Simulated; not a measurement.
A series of calculations on C$_{3}$H$_{5}$NS

### Relaxation

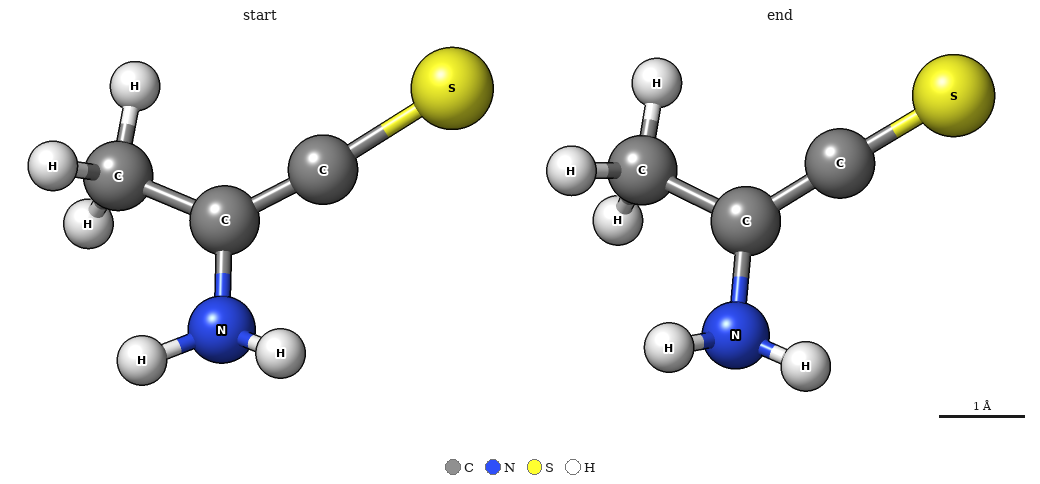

The structure of C$_{3}$H$_{5}$NS before (left) and after (right) a relaxation, at one scale.

The picture is a ball-and-stick view, seen at a tilt.

The run was meant to prepare an end point of a later path (inversion) calculation, from a guessed geometry; whether the relaxed structure still is that end point isn't judged here.

Level of theory: RHF/def2-SVP.

Input file:
```yaml
crystal:
  periodic: [false, false, false]
  atoms:
    - { symbol: C, position_ang: [-1.01, -0.5797, 0.4758] }
    - { symbol: C, position_ang: [0.141, 0.0708, -0.195] }
    - { symbol: "N", position_ang: [1.359, -0.2473, 0.291] }
    - { symbol: C, position_ang: [0.14, 0.8701, -1.2367] }
    - { symbol: S, position_ang: [-0.0277, 1.9518, -2.6713] }
    - { symbol: H, position_ang: [-1.1498, -0.1603, 1.4932] }
    - { symbol: H, position_ang: [-0.9459, -1.624, 0.4878] }
    - { symbol: H, position_ang: [-1.944, -0.2624, -0.0722] }
    - { symbol: H, position_ang: [2.1263, 0.4416, 0.1194] }
    - { symbol: H, position_ang: [1.3942, -0.5119, 1.3109] }
basis:
  gaussian: { orbitals: def2-SVP }
hamiltonian:
  xc: hf
relax:
  f_tol: 0.015
  max_steps: 40
```

Launched with:
```bash
dft run input.yaml --threads 1 --pin off --max-ram 2048MiB --backend cpu --events-out ev --progress --plain --runs-dir out
```

Q: Summarise the run.

A: The atom that moves furthest after the best rigid fit is H10 (0.38 Å). Largest moves by element: H 0.38 Å, S 0.23 Å, N 0.11 Å, C 0.09 Å. Among the contacts that change: C4–S5 1.805 → 1.565 Å, C2–N3 1.349 → 1.409 Å, N3–H10 1.054 → 1.005 Å, C1–H7 1.046 → 1.091 Å. Bond angles that change, for instance: N3–C2–C4 115.5° → 123.2°, C1–C2–C4 128.7° → 121.0°, H6–C1–H8 103.6° → 108.2°. Among other motions, groups turn about C2–N3 by about 25°. Over 8 accepted moves (9 points after the start) the energy falls by 33.5 kcal/mol. Largest force component: 5 eV/Å at the start, 0.0092 eV/Å at the end. The line search rejected the trial step at point 4 of the run, counted from 0. Cost: 25 s on 1 thread of Arm Neoverse V1 (shared host), peak memory 0.19 GiB.

### Relaxation

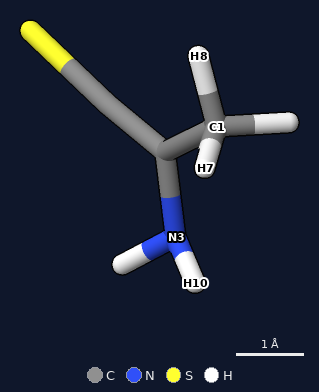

Starting structure of C3H5NS. A stick model, seen from a free direction.

The run was meant to prepare an end point of a later path (inversion) calculation, from a guessed geometry; whether the relaxed structure still is that end point isn't judged here.

Theory: RHF/def2-SVP.

Input
```yaml
crystal:
  periodic: [false, false, false]
  atoms:
    - { symbol: C, position_ang: [-1.01, -0.5797, 0.4758] }
    - { symbol: C, position_ang: [0.141, 0.0708, -0.195] }
    - { symbol: "N", position_ang: [1.359, -0.2473, 0.291] }
    - { symbol: C, position_ang: [0.14, 0.8701, -1.2367] }
    - { symbol: S, position_ang: [-0.0277, 1.9518, -2.6713] }
    - { symbol: H, position_ang: [-1.1498, -0.1603, 1.4932] }
    - { symbol: H, position_ang: [-0.9459, -1.624, 0.4878] }
    - { symbol: H, position_ang: [-1.944, -0.2624, -0.0722] }
    - { symbol: H, position_ang: [2.16174, -0.17812, -0.37504] }
    - { symbol: H, position_ang: [1.43236, -1.17917, 0.77852] }
basis:
  gaussian: { orbitals: def2-SVP }
hamiltonian:
  xc: hf
relax:
  f_tol: 0.015
  max_steps: 40
output:
  orbitals: {}
```

Run as
```bash
dft run input.yaml --threads 1 --pin off --max-ram 2048MiB --backend cpu --events-out ev --progress --plain --runs-dir out
```

Question: What does the optimiser find from here?

Answer: The atom that moves furthest after the best rigid fit is H9 (0.34 Å). By element the largest moves are H 0.34 Å, S 0.24 Å, C 0.12 Å, N 0.09 Å. Some distances before and after: C4–S5 1.805 → 1.565 Å, C2–N3 1.349 → 1.409 Å, N3–H10 1.054 → 1.005 Å, C1–H7 1.046 → 1.093 Å. Among the angles between lasting bonds that change: N3–C2–C4 115.5° → 123.3°, C1–C2–C4 128.7° → 121.0°, H6–C1–H8 103.6° → 109.2°. Among other motions, groups turn about C2–N3 by about 25°. After 9 geometry steps the energy has fallen by 142.6 kJ/mol. Largest force component: 5 eV/Å at the start, 0.011 eV/Å at the end.

The structure at the end:

```xyz
10

C    -1.0579   -0.4946    0.4463
C     0.1717    0.0314   -0.2460
N     1.4003   -0.2951    0.3605
C     0.0737    0.7956   -1.3032
S    -0.0492    1.7528   -2.5350
H    -1.0741   -0.1391    1.4777
H    -1.0408   -1.5876    0.4659
H    -1.9693   -0.1770   -0.0552
H     2.1983    0.0606   -0.1298
H     1.5039   -1.2853    0.4947
```

The end point in the same view:

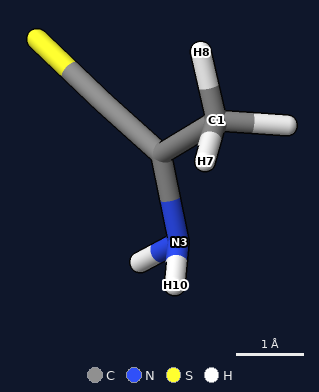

### Path

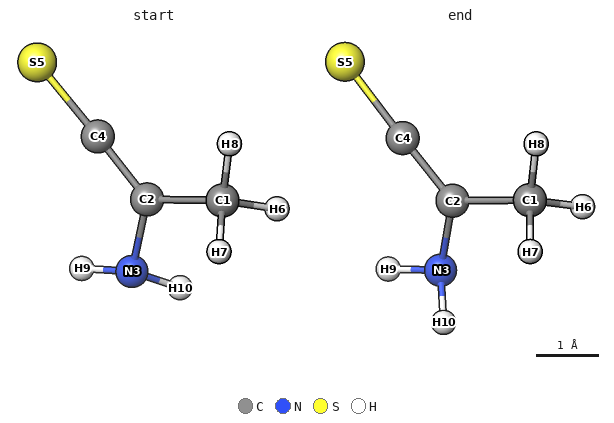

The two relaxed end points of a path for C3H5NS. A ball-and-stick model, seen from a free direction.

The calculation used RHF/def2-SVP.

Input file:
```yaml
crystal:
  periodic: [false, false, false]
  atoms:
    - { symbol: C, position_ang: [-1.05296, -0.542227, 0.41239] }
    - { symbol: C, position_ang: [0.168745, 0.103882, -0.185352] }
    - { symbol: "N", position_ang: [1.400441, -0.273965, 0.384821] }
    - { symbol: C, position_ang: [0.070893, 0.910428, -1.210557] }
    - { symbol: S, position_ang: [-0.044713, 1.832192, -2.469773] }
    - { symbol: H, position_ang: [-1.14209, -0.274381, 1.468607] }
    - { symbol: H, position_ang: [-0.959338, -1.627316, 0.34681] }
    - { symbol: H, position_ang: [-1.96324, -0.230668, -0.094575] }
    - { symbol: H, position_ang: [2.190838, 0.182156, -0.02867] }
    - { symbol: H, position_ang: [1.414525, -0.131402, 1.379198] }
basis:
  gaussian: { orbitals: def2-SVP }
hamiltonian:
  xc: hf
neb:
  order_check: false
  images: 5
  f_tol: 0.03
  max_iterations: 60
  initial_path: idpp
  final_atoms:
    - { symbol: C, position_ang: [-1.06224961, -0.49124002, 0.44891226] }
    - { symbol: C, position_ang: [0.1558843, 0.17427637, -0.1349782] }
    - { symbol: "N", position_ang: [1.33852523, 0.05314111, 0.62037633] }
    - { symbol: C, position_ang: [0.07799118, 0.87004402, -1.23996938] }
    - { symbol: S, position_ang: [-0.03046456, 1.7455897, -2.53238317] }
    - { symbol: H, position_ang: [-1.24701532, -0.09728879, 1.44945668] }
    - { symbol: H, position_ang: [-0.89812222, -1.56880646, 0.53502224] }
    - { symbol: H, position_ang: [-1.94388769, -0.32907355, -0.16706532] }
    - { symbol: H, position_ang: [2.13199916, 0.49747483, 0.19992989] }
    - { symbol: H, position_ang: [1.56044054, -0.90541821, 0.82359767] }
```

Command:
```bash
dft run input.yaml --threads 1 --pin off --max-ram 2048MiB --backend cpu --events-out ev --progress --plain --runs-dir out
```

> Predict the minimum-energy path and its barrier.

The two ends have the same energy, and the highest point, image 3, lies 0.123 eV above the start. The motion is an umbrella inversion at N3. No bond forms or breaks between the ends. Bond angles that change up to the highest image, for instance: H9–N3–H10 109.4° → 118.5°, C2–N3–H9 113.6° → 121.6°. The band converged in 6 iterations, with a climbing image at the top. At the top, the vibrational analysis gives one imaginary mode (590i cm⁻¹), as a transition state must have.

Energies of the converged images:

```json
{"image": "0", "path (Å)": "0.00", "E (eV)": "0.000"}
{"image": "1", "path (Å)": "0.25", "E (eV)": "0.008"}
{"image": "2", "path (Å)": "0.51", "E (eV)": "0.041"}
{"image": "3", "path (Å)": "0.76", "E (eV)": "0.123"}
{"image": "4", "path (Å)": "1.02", "E (eV)": "0.041"}
{"image": "5", "path (Å)": "1.27", "E (eV)": "0.008"}
{"image": "6", "path (Å)": "1.53", "E (eV)": "0.000"}
```

The geometry at the top of the path:

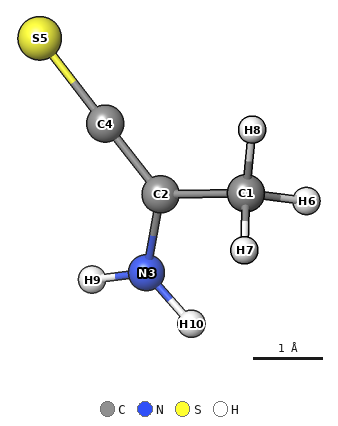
